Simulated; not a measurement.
# SnGe2O3: from a guess to a relaxed structure, part 3 of 4

Where does this trial cell of SnGe2O3 go when cell and atoms are let free?

DFT PBE, scalar-relativistic, plane waves, PAW.

## Step 4: Final relaxation

The end of the coarse run is made exact in the group found at a tolerance of 0.06 Å and reduced to its primitive cell.

input.yaml reads:

```yaml
crystal:
  lattice:
    - [3.7071900987, 0.0, 0.0]
    - [0.0, 3.7071900987, 0.0]
    - [0.0, 0.0, 14.1489153183]
  atoms:
    - { symbol: Sn, position: [0.0, 0.0, 0.0845801527] }
    - { symbol: Sn, position: [0.0, 0.0, 0.744236682] }
    - { symbol: Ge, position: [0.0, 0.0, 0.4081195775] }
    - { symbol: Ge, position: [0.5, 0.5, 0.2656713895] }
    - { symbol: Ge, position: [0.5, 0.5, 0.5862561295] }
    - { symbol: Ge, position: [0.5, 0.5, 0.9273173467] }
    - { symbol: O, position: [0.0, 0.5, 0.9980679218] }
    - { symbol: O, position: [0.0, 0.5, 0.336158938] }
    - { symbol: O, position: [0.0, 0.5, 0.6576825013] }
    - { symbol: O, position: [0.5, 0.0, 0.9980679218] }
    - { symbol: O, position: [0.5, 0.0, 0.336158938] }
    - { symbol: O, position: [0.5, 0.0, 0.6576825013] }
basis:
  ecutwfc: 420
kpoints:
  mp_grid: { grid: [8, 8, 2] }
hamiltonian:
  xc: pbe
scf:
  occupations: { method: gaussian, width: 0.02 }
output:
  forces: true
  stress: true
  eigenvalues: true
  write_density: true
  write_potential: true
  elf: true
  volumetric_format: npy
relax:
  adjacent_minimum: "off"
  f_tol: 0.01
  max_steps: 80
  cell: { stress_tol: 0.05 }
```

Started as:

```console
dft run input.yaml --threads 1 --pin off --max-ram 2560MiB --backend cpu --events-out ev --progress --plain --runs-dir out
```

The log of the run:

```text
Warning: RAYON_NUM_THREADS=1 ignored (pool sized by the plan → 1); use --threads N
[... 10 set-up lines as earlier in the session ...]
Crystal: 12 atoms, lattice volume = 194.452 Å³
Basis set: ecut = 420 eV, 3807 PW (Γ), exchange–correlation on 50×50×192 points (8 copies of the dense FFT grid, shifted against one another)
Bands: 72, of which v1, the nominal top of the filled ones, is band 60 counted from 1 (59 counted from 0)
[... 1 set-up line as earlier in the session ...]
Space group: P4mm (ITA 99), of the structure as read, at distance tolerance 5.8e-5 Å
k-points: 30 of 128
[... 10 set-up lines as earlier in the session ...]
SCF iter   1: F=—  HF=-32631.449368 eV  |F-HF|=—  |Δ(HF+E_count)|=         —  Δρ=2.56e-3  dr2=2.57e-2  ethr=1.77e-3  ⟨swp⟩=6.1  Hψ=8216  notcnv=0  defer=6
preconditioner: auto → Resta (q_TF=auto, 2.517 Å⁻¹)  ε∞=3.3  [insulator: Δε(μ)=1.043 eV  Ē_g=19.374 eV  σ=0.020 eV  W_gap=1.00  n_scr=58 (ndim 8)  ℏωp=29.2 eV  f_vac=0.032  D(μ)=0.00/eV (n_scr^D=0)  ε∞_Penn≈3.3]
SCF iter   2: F=—  HF=-32631.444033 eV  |F-HF|=—  |Δ(HF+E_count)|=   5.33e-3  Δρ=1.42e-3  dr2=3.77e-3  ethr=2.14e-5  ⟨swp⟩=2.5  Hψ=4127  notcnv=0  defer=160
SCF iter   3: F=—  HF=-32631.444400 eV  |F-HF|=—  |Δ(HF+E_count)|=   3.67e-4  Δρ=7.68e-4  dr2=1.01e-3  ethr=3.15e-6  ⟨swp⟩=2.0  Hψ=4000  notcnv=0  defer=160
SCF iter   4: F=—  HF=-32631.444426 eV  |F-HF|=—  |Δ(HF+E_count)|=   2.54e-5  Δρ=2.56e-4  dr2=1.14e-4  ethr=8.40e-7  ⟨swp⟩=2.0  Hψ=2824  notcnv=0  defer=160
SCF iter   5: F=—  HF=-32631.444468 eV  |F-HF|=—  |Δ(HF+E_count)|=   4.29e-5  Δρ=8.59e-5  dr2=1.54e-5  ethr=9.46e-8  ⟨swp⟩=2.8  Hψ=3731  notcnv=0  defer=160
SCF iter   6: F=—  HF=-32631.444408 eV  |F-HF|=—  |Δ(HF+E_count)|=   6.01e-5  Δρ=3.95e-5  dr2=2.86e-6  ethr=1.28e-8  ⟨swp⟩=2.0  Hψ=3800  notcnv=0  defer=160
SCF iter   7: F=—  HF=-32631.444410 eV  |F-HF|=—  |Δ(HF+E_count)|=   1.89e-6  Δρ=2.29e-5  dr2=9.23e-7  ethr=2.38e-9  ⟨swp⟩=2.0  Hψ=2819  notcnv=0  defer=160
SCF iter   8: F=-32631.444411 eV  HF=-32631.444410 eV  |F-HF|=6.31e-8  |Δ(HF+E_count)|=   2.00e-7  Δρ=6.43e-6  dr2=8.16e-8  ethr=8.33e-11  ⟨swp⟩=12.7  Hψ=15424  notcnv=0
SCF 1 converged in 8 iterations: F = -32631.444411 eV  dr2 = 8.16e-8
relax step   1: F+E_penalty+E_count = -32631.44441054 eV  Δ(F+E_penalty+E_count) = +0.000e0 eV  max|allowed force component| = 1.312e-2 eV/Å  Δτ_max = 0.0000 Å  P = +0.169 GPa  Ω = 194.452 Å³  (8 SCF iters, dr2 threshold 1.00e-7 eV, accepted)
Crystal: 12 atoms, lattice volume = 196.024 Å³
Basis set: ecut = 420 eV, 3855 PW (Γ), exchange–correlation on 50×50×192 points (8 copies of the dense FFT grid, shifted against one another)
[... 2 set-up lines as earlier in the session ...]
iter 1 solved again at ethr=1.45e-6 eV; its pass at ethr=3.10e-3 eV (dr2=1.74e-3 eV) is discarded
SCF iter   1: F=—  HF=-32631.440783 eV  |F-HF|=—  |Δ(HF+E_count)|=         —  Δρ=1.05e-3  dr2=1.73e-3  ethr=1.45e-6  ⟨swp⟩=3.4  Hψ=9149  notcnv=0  defer=1
preconditioner: auto → Resta (q_TF=auto, 2.514 Å⁻¹)  ε∞=3.2  [insulator: Δε(μ)=1.124 eV  Ē_g=19.391 eV  σ=0.020 eV  W_gap=1.00  n_scr=58 (ndim 8)  ℏωp=29.1 eV  f_vac=0.033  D(μ)=0.00/eV (n_scr^D=0)  ε∞_Penn≈3.2]
SCF iter   2: F=—  HF=-32631.440505 eV  |F-HF|=—  |Δ(HF+E_count)|=   2.78e-4  Δρ=5.15e-4  dr2=3.11e-4  ethr=1.44e-6  ⟨swp⟩=2.0  Hψ=3326  notcnv=0
SCF iter   3: F=—  HF=-32631.440505 eV  |F-HF|=—  |Δ(HF+E_count)|=   7.77e-8  Δρ=2.45e-4  dr2=1.06e-4  ethr=2.59e-7  ⟨swp⟩=2.0  Hψ=3674  notcnv=0
SCF iter   4: F=—  HF=-32631.440495 eV  |F-HF|=—  |Δ(HF+E_count)|=   1.06e-5  Δρ=6.52e-5  dr2=7.73e-6  ethr=8.82e-8  ⟨swp⟩=2.0  Hψ=3024  notcnv=0
SCF iter   5: F=—  HF=-32631.440433 eV  |F-HF|=—  |Δ(HF+E_count)|=   6.15e-5  Δρ=2.89e-5  dr2=1.59e-6  ethr=6.44e-9  ⟨swp⟩=2.0  Hψ=2944  notcnv=0
SCF iter   6: F=—  HF=-32631.440433 eV  |F-HF|=—  |Δ(HF+E_count)|=   2.43e-8  Δρ=1.16e-5  dr2=2.65e-7  ethr=1.33e-9  ⟨swp⟩=2.0  Hψ=3863  notcnv=0
SCF iter   7: F=-32631.440433 eV  HF=-32631.440433 eV  |F-HF|=2.27e-8  |Δ(HF+E_count)|=   3.30e-8  Δρ=3.78e-6  dr2=2.03e-8  ethr=6.43e-11  ⟨swp⟩=11.4  Hψ=14211  notcnv=0
SCF 2 converged in 7 iterations: F = -32631.440433 eV  dr2 = 2.03e-8
relax step   2: F+E_penalty+E_count = -32631.44043305 eV  Δ(F+E_penalty+E_count) = +3.977e-3 eV  max|allowed force component| = 4.659e-2 eV/Å  Δτ_max = 0.0136 Å  P = +0.051 GPa  Ω = 196.024 Å³  energy of the carried Pulay correction = -4.281e-3 eV  (7 SCF iters, dr2 threshold 7.72e-8 eV, accepted)
Crystal: 12 atoms, lattice volume = 195.672 Å³
Basis set: ecut = 420 eV, 3847 PW (Γ), exchange–correlation on 50×50×192 points (8 copies of the dense FFT grid, shifted against one another)
iter 1 solved again at ethr=8.06e-7 eV; its pass at ethr=3.10e-3 eV (dr2=9.68e-4 eV) is discarded
SCF iter   1: F=—  HF=-32631.441880 eV  |F-HF|=—  |Δ(HF+E_count)|=         —  Δρ=9.54e-4  dr2=9.62e-4  ethr=8.06e-7  ⟨swp⟩=2.7  Hψ=8129  notcnv=0  defer=1
preconditioner: auto → Resta (q_TF=auto, 2.515 Å⁻¹)  ε∞=3.3  [insulator: Δε(μ)=1.085 eV  Ē_g=19.378 eV  σ=0.020 eV  W_gap=1.00  n_scr=58 (ndim 8)  ℏωp=29.1 eV  f_vac=0.032  D(μ)=0.00/eV (n_scr^D=0)  ε∞_Penn≈3.3]
SCF iter   2: F=—  HF=-32631.441729 eV  |F-HF|=—  |Δ(HF+E_count)|=   1.51e-4  Δρ=4.80e-4  dr2=1.99e-4  ethr=8.01e-7  ⟨swp⟩=2.0  Hψ=3014  notcnv=0
SCF iter   3: F=—  HF=-32631.441740 eV  |F-HF|=—  |Δ(HF+E_count)|=   1.05e-5  Δρ=1.81e-4  dr2=5.55e-5  ethr=1.66e-7  ⟨swp⟩=2.0  Hψ=3666  notcnv=0
SCF iter   4: F=—  HF=-32631.441678 eV  |F-HF|=—  |Δ(HF+E_count)|=   6.19e-5  Δρ=5.88e-5  dr2=6.41e-6  ethr=4.63e-8  ⟨swp⟩=2.0  Hψ=2965  notcnv=0
SCF iter   5: F=—  HF=-32631.441678 eV  |F-HF|=—  |Δ(HF+E_count)|=   2.68e-7  Δρ=2.02e-5  dr2=8.14e-7  ethr=5.35e-9  ⟨swp⟩=2.0  Hψ=2877  notcnv=0
SCF iter   6: F=—  HF=-32631.441678 eV  |F-HF|=—  |Δ(HF+E_count)|=   9.90e-8  Δρ=8.98e-6  dr2=1.69e-7  ethr=6.78e-10  ⟨swp⟩=2.0  Hψ=3912  notcnv=0
SCF iter   7: F=-32631.441678 eV  HF=-32631.441678 eV  |F-HF|=9.73e-9  |Δ(HF+E_count)|=   1.34e-8  Δρ=3.03e-6  dr2=2.37e-8  ethr=1.13e-10  ⟨swp⟩=10.9  Hψ=13545  notcnv=0
SCF 3 converged in 7 iterations: F = -32631.441678 eV  dr2 = 2.37e-8
relax step   3: F+E_penalty+E_count = -32631.44167805 eV  Δ(F+E_penalty+E_count) = -1.245e-3 eV  max|allowed force component| = 9.097e-3 eV/Å  Δτ_max = 0.0139 Å  P = -0.008 GPa  Ω = 195.672 Å³  energy of the carried Pulay correction = -3.325e-3 eV  (7 SCF iters, dr2 threshold 1.36e-7 eV, accepted)
[... 1 set-up line as earlier in the session ...]
iter 1 solved again at ethr=1.10e-7 eV; its pass at ethr=3.10e-3 eV (dr2=1.32e-4 eV) is discarded
SCF iter   1: F=—  HF=-32631.441114 eV  |F-HF|=—  |Δ(HF+E_count)|=         —  Δρ=3.25e-4  dr2=5.53e-6  ethr=1.10e-7  ⟨swp⟩=3.0  Hψ=13872  notcnv=0
preconditioner: auto → Resta (q_TF=auto, 2.515 Å⁻¹)  ε∞=3.3  [insulator: Δε(μ)=1.089 eV  Ē_g=19.381 eV  σ=0.020 eV  W_gap=1.00  n_scr=58 (ndim 8)  ℏωp=29.1 eV  f_vac=0.033  D(μ)=0.00/eV (n_scr^D=0)  ε∞_Penn≈3.3]
SCF iter   2: F=—  HF=-32631.444011 eV  |F-HF|=—  |Δ(HF+E_count)|=   2.90e-3  Δρ=1.64e-4  dr2=1.76e-6  ethr=4.61e-9  ⟨swp⟩=2.0  Hψ=3024  notcnv=0
SCF iter   3: F=—  HF=-32631.444815 eV  |F-HF|=—  |Δ(HF+E_count)|=   8.05e-4  Δρ=6.31e-5  dr2=2.72e-7  ethr=1.47e-9  ⟨swp⟩=2.0  Hψ=2870  notcnv=0
SCF iter   4: F=—  HF=-32631.444951 eV  |F-HF|=—  |Δ(HF+E_count)|=   1.36e-4  Δρ=2.12e-6  dr2=5.40e-9  ethr=2.27e-10  ⟨swp⟩=2.0  Hψ=2880  notcnv=0
SCF iter   5: F=—  HF=-32631.444951 eV  |F-HF|=—  |Δ(HF+E_count)|=   7.21e-8  Δρ=1.28e-6  dr2=3.79e-9  ethr=4.50e-12  ⟨swp⟩=2.0  Hψ=3918  notcnv=0
SCF iter   6: F=—  HF=-32631.444951 eV  |F-HF|=—  |Δ(HF+E_count)|=  2.95e-10  Δρ=5.26e-7  dr2=7.30e-10  ethr=3.16e-12  ⟨swp⟩=2.0  Hψ=2992  notcnv=0
SCF iter   7: F=-32631.444951 eV  HF=-32631.444951 eV  |F-HF|=3.27e-11  |Δ(HF+E_count)|=  6.55e-10  Δρ=1.50e-7  dr2=5.71e-11  ethr=1.00e-12  ⟨swp⟩=4.9  Hψ=10322  notcnv=0
SCF 4 converged in 7 iterations: F = -32631.444951 eV  dr2 = 5.71e-11
relax step   4: F+E_penalty+E_count = -32631.44495118 eV  Δ(F+E_penalty+E_count) = -3.273e-3 eV  max|allowed force component| = 9.392e-3 eV/Å  Δτ_max = 0.0000 Å  P = +0.018 GPa  Ω = 195.672 Å³  stress off target by 2.66e-2 GPa  SCF on the basis re-selected at this cell (its energy is not comparable with the rows above)  (7 SCF iters)
basis re-selected at this cell: Δ(F+E_penalty+E_count) = -3.273e-3 eV, ΔP = +0.027 GPa vs the last step (what re-selecting the basis moved, of the pressure what is left beyond the Pulay correction that the steps carried, after the strain that the cell walked since its last selection, with what the two solves' SCF thresholds leave and, on support functions, any second-order correction that the steps lacked; it is no measure of the basis error at this ecutwfc). This SCF's stress stands 2.66e-2 GPa from its target on what of the cell is left free (relax.cell.stress_tol is 5.00e-2 GPa) and its largest allowed force component is 9.39e-3 eV/Å (relax.f_tol is 1.00e-2 eV/Å): within both
SCF converged after 7 iterations
Free energy (F): -32631.444951 eV
Harris-Foulkes:  -32631.444951 eV  (|F-HF|=3.27e-11)
Internal energy: -32631.444951 eV  (E = F + TS)
E sigma→0 (E₀):  -32631.444951 eV
Fermi energy:    8.635548 eV
--- Per-component energies (eV) ---
  E_band       = -861.289969
  E_kinetic    = 1860.513077
  E_local      = -14276.507334  (includes V_loc(G=0)·N_el)
  E_nonlocal   = 1885.513164
  E_hartree    = 6413.857535
  E_xc         = -1507.298213
  E_vxc        = -1010.937273  (∫ρ·V_xc dr)
  E_paw        = -17285.346243  (= ΣΔE_a)
  E_vpaw       = -2147.602160  (= ΣTr[D̂ρ^β])
  E_aug_tail   = 0.015301  (compensation charges beyond the density's cutoff)
  E_ewald      = -9722.192239
  E_smearing   = -0.000000  (= −TS)
  E_closure    = 0.000000  (closes the sum)
  Σ components = -32631.444951   (vs F -32631.444951, Δ=0.00e0)
--- Forces (eV/Å), atoms counted from 1 ---
  atom   1  Sn    -0.00000000    -0.00000000    -0.00636192
  atom   2  Sn    -0.00000000    -0.00000000    -0.00939146
  atom   3  Ge     0.00000000     0.00000000     0.00789852
  atom   4  Ge    -0.00000000    -0.00000000    -0.00544681
  atom   5  Ge    -0.00000000    -0.00000000    -0.00439646
  atom   6  Ge     0.00000000     0.00000000     0.00232137
  atom   7  O     -0.00000000     0.00000000     0.00432101
  atom   8  O     -0.00000000     0.00000000     0.00064133
  atom   9  O     -0.00000000     0.00000000     0.00272811
  atom  10  O      0.00000000    -0.00000000     0.00432101
  atom  11  O      0.00000000    -0.00000000     0.00064133
  atom  12  O      0.00000000    -0.00000000     0.00272811
  max |Σ_I F_I| component: 4.15e-6 eV/Å
--- Stress (GPa, compression-positive) ---
        0.014409      -0.000000       0.000000
       -0.000000       0.014409      -0.000000
        0.000000      -0.000000       0.026638
  P = ⅓ Tr σ = 0.0185 GPa (0.185 kbar)
--- Band table (eV; the first three rows and the last of 30) ---
  k-point 0: bands = ["-16.4767", "-16.3874", "-16.3734", "-16.3632", "-16.3616", "-16.3505", "-16.3505", "-16.3435", "-16.3224", "-16.3175", "-16.3175", "-16.3125", "-16.3086", "-16.2965", "-16.2965", "-16.2897", "-16.2792", "-16.2746", "-16.2746", "-16.2580", "-13.1749", "-13.1084", "-12.8818", "-12.8608", "-12.8608", "-12.8323", "-12.8158", "-12.7940", "-12.7940", "-12.7654", "-11.9771", "-11.8076", "-11.7335", "-9.3543", "-9.0630", "-8.9968", "-0.7260", "-0.5818", "0.4038", "1.7427", "1.7427", "2.0016", "2.1356", "2.1356", "2.2221", "2.2221", "3.8753", "4.1221", "5.0553", "5.1177", "5.1975", "5.2305", "5.2305", "5.5668", "5.5668", "5.6397", "5.6397", "7.1494", "7.4105", "7.8734", "9.2904", "9.9977", "10.6665", "12.0062", "12.0062", "12.0687", "12.1322", "12.1322", "12.7217", "12.8052", "13.7089", "13.7089"]
  k-point 1: bands = ["-16.4767", "-16.3874", "-16.3734", "-16.3632", "-16.3616", "-16.3505", "-16.3505", "-16.3435", "-16.3224", "-16.3174", "-16.3174", "-16.3125", "-16.3086", "-16.2965", "-16.2965", "-16.2897", "-16.2791", "-16.2746", "-16.2746", "-16.2580", "-13.1749", "-13.1084", "-12.8818", "-12.8608", "-12.8608", "-12.8323", "-12.8158", "-12.7940", "-12.7940", "-12.7654", "-11.9770", "-11.8078", "-11.7334", "-9.3543", "-9.0630", "-8.9968", "-0.8717", "-0.1482", "-0.0082", "1.7427", "1.7427", "2.1344", "2.1344", "2.2230", "2.2230", "2.6149", "2.8618", "4.8010", "5.0526", "5.1239", "5.1943", "5.2306", "5.2306", "5.5669", "5.5669", "5.6398", "5.6398", "6.7067", "7.6516", "7.9134", "9.3217", "10.1763", "10.4202", "11.8085", "11.8085", "12.0635", "12.6898", "12.7456", "12.7456", "12.8461", "12.8461", "12.9297"]
  k-point 2: bands = ["-16.4722", "-16.3839", "-16.3730", "-16.3640", "-16.3582", "-16.3542", "-16.3499", "-16.3398", "-16.3261", "-16.3206", "-16.3177", "-16.3132", "-16.3057", "-16.3007", "-16.2964", "-16.2903", "-16.2787", "-16.2776", "-16.2745", "-16.2565", "-13.1655", "-13.0990", "-12.9069", "-12.8848", "-12.8602", "-12.8398", "-12.8243", "-12.8188", "-12.7934", "-12.7575", "-11.8818", "-11.6783", "-11.6045", "-9.4513", "-9.1505", "-9.0839", "-0.6806", "-0.5168", "0.3191", "1.7842", "1.8500", "1.9495", "2.1290", "2.2392", "2.2487", "2.3250", "3.4278", "3.7189", "4.8715", "4.9195", "4.9889", "5.0609", "5.3365", "5.4093", "5.4821", "5.6220", "5.7699", "7.3074", "7.5327", "8.0254", "9.7249", "10.2997", "10.9274", "11.1706", "11.3177", "12.1546", "12.2715", "12.2840", "13.2992", "13.3633", "13.5425", "13.7894"]
  k-point 29: bands = ["-16.4133", "-16.4133", "-16.3662", "-16.3644", "-16.3605", "-16.3570", "-16.3266", "-16.3266", "-16.3217", "-16.3214", "-16.3131", "-16.3131", "-16.3042", "-16.3029", "-16.3029", "-16.3022", "-16.2978", "-16.2968", "-16.2667", "-16.2460", "-13.0882", "-13.0882", "-13.0209", "-13.0209", "-12.9275", "-12.8772", "-12.8614", "-12.8109", "-12.7871", "-12.7203", "-10.4285", "-10.4285", "-10.0488", "-10.0488", "-9.9775", "-9.9775", "-1.5545", "-1.4767", "-1.4703", "-1.3818", "-0.3231", "-0.2281", "3.0614", "3.0614", "3.3475", "3.3475", "3.3873", "3.3873", "5.6412", "5.8042", "6.0816", "6.1118", "6.1453", "6.1863", "6.2079", "6.2599", "6.4315", "6.4415", "6.4996", "6.6595", "9.4625", "9.4625", "9.7150", "9.7150", "11.6128", "11.6128", "12.6795", "12.6795", "13.2472", "13.5148", "13.7706", "13.8343"]
--- Relaxed structure (3 steps of the walk, 3 accepted, 1 SCFs on fresh bases) ---
  F+E_penalty+E_count = -32631.44495118 eV   max|allowed force component| = 9.392e-3 eV/Å   (the final SCF, on the basis selected at the relaxed cell)
  cell:  # Å, volume = 195.6724 Å³
    - [3.710047221148428, -2.4647774822586722e-34, 3.641690169051318e-18]
    - [-2.4647774822586722e-34, 3.710047221148428, 7.394332446776016e-34]
    - [1.389892733999838e-17, 2.8221316101777356e-33, 14.215779322214944]
  atoms:
    - { symbol: Sn, position: [-3.743287533646699e-19, -3.961279415129626e-34, 0.08407534424692158] }
    - { symbol: Sn, position: [1.503355090390397e-20, -3.961279415129627e-34, 0.7442569557927766] }
    - { symbol: Ge, position: [-5.169479997049236e-19, 1.2663106327053721e-33, 0.4074224370380201] }
    - { symbol: Ge, position: [0.5, 0.5, 0.2657136661671969] }
    - { symbol: Ge, position: [0.5, 0.5, 0.5870629249708927] }
    - { symbol: Ge, position: [0.5, 0.5, 0.9275770851169328] }
    - { symbol: O, position: [-4.627223732696994e-20, 0.5, 0.9980055204580364] }
    - { symbol: O, position: [-2.795978031439208e-19, 0.5, 0.33578188084577254] }
    - { symbol: O, position: [3.5288553759684883e-19, 0.5, 0.6581583920798207] }
    - { symbol: O, position: [0.5, -5.0003035240160844e-34, 0.9980055204580364] }
    - { symbol: O, position: [0.5, 8.507009891507886e-34, 0.33578188084577254] }
    - { symbol: O, position: [0.5, -1.883231197356706e-34, 0.6581583920798207] }
```

It took 2.7 min on 1 thread of Intel Xeon Platinum 8259CL at 2.50GHz (Skylake/Cascade Lake), shared host; peak memory 0.69 GiB.

Relaxation path:

| step | energy from step 1 (eV/cell) | largest force component (eV/Å) | pressure (GPa) | volume (Å³) |
| --- | --- | --- | --- | --- |
| 1 | 0.0000 | 0.0131 | 0.17 | 194.45 |
| 2 | 0.0040 | 0.0466 | 0.05 | 196.02 |
| 3 | 0.0027 | 0.0091 | -0.01 | 195.67 |
| 4 | -0.0005 | 0.0094 | 0.02 | 195.67 |

Step 1 is the start. Step 4 repeats the geometry before it on a plane-wave basis chosen anew for that cell, so its energy need not be comparable with the rows above. The walk judges its steps with a correction for the finite basis (Pulay term) that this column leaves out, so accepted steps can climb here and lower ones be refused.

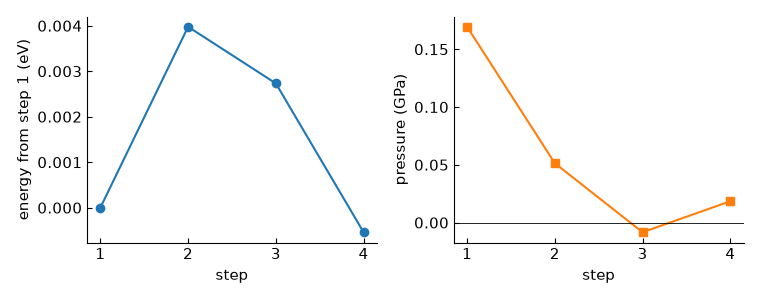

Energy and pressure along the relaxation.

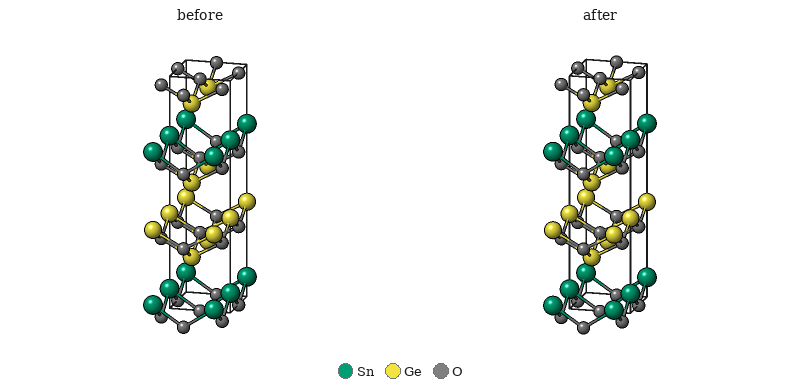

Before and after, at one scale. The change is too small to see at this scale.

|  | before | after | change |
| --- | --- | --- | --- |
| a (Å) | 3.707 | 3.710 | +0.1 % |
| b (Å) | 3.707 | 3.710 | +0.1 % |
| c (Å) | 14.149 | 14.216 | +0.5 % |
| volume (Å³/atom) | 16.20 | 16.31 | +0.6 % |
| shortest distance (Å) | 2.105 | 2.106 | 0.0 % |
| space group (0.01 Å) | P4mm | P4mm | same |

Forces and stress were held to the start's 8 operations: a distortion of lower symmetry was not tested.

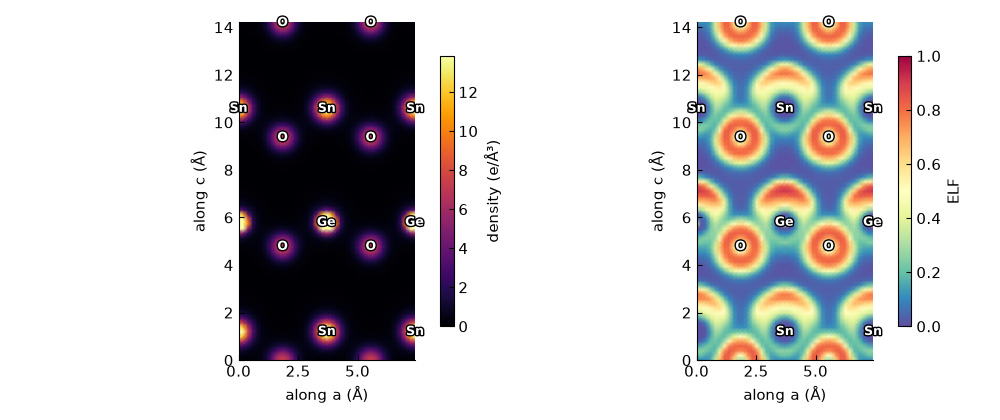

Density (left) and ELF (right) in a lattice plane of the grid's cell (edges 3.71 and 14.22 Å, at 0.000 of the third edge), which holds Sn and Ge and O. Only atoms in the plane are labelled; the density scale stops at 13.85 e/Å³. Both are smooth fields of the valence electrons: close to the nuclei they are not physical.

The highest ELF values outside the cores: 0.91 beside Ge, off the lines to its neighbours, 1.3 Å from Ge; 0.84 in the shell around O, 0.6 Å from O; 0.79 beside Sn, off the lines to its neighbours, 1.5 Å from Sn.

[end of part 3 of 4]
